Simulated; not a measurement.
# Where the states of amorphous As₄Se₃ lie

Amorphous As₄Se₃. The cell has 105 atoms. It was melted and quenched with a machine-learned potential, then relaxed with the functional used here. An LDA calculation by the program (a plane-wave cutoff of 420 eV and the Γ point alone). The curves show what each element contributes.

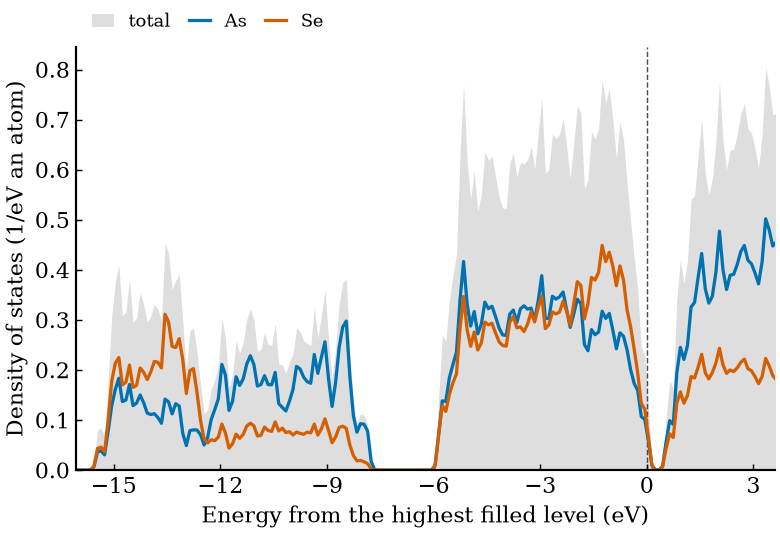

The gap between the highest filled and the lowest empty level is 0.6 eV. Only the Γ point was run; other k-points may narrow this a little. The uppermost 1.5 eV of filled states are mostly Se p (about 55 %), then As p (35 %). In the first eV above the gap, As p has the largest share (about 55 %). The coloured curves come from projections on atomic orbitals, which miss part of the empty states. LDA as a rule gives too small a gap. Another cell of the same composition would give somewhat different levels, above all at the edges of the gap, where single levels can stand apart from the rest.

Cost of the run (SCF and DOS, LDA, As4Se3, 105 atoms, k-mesh 1×1×1, cutoff 420 eV): 46 s of wall time on 16 threads of Arm Neoverse V2, shared host.
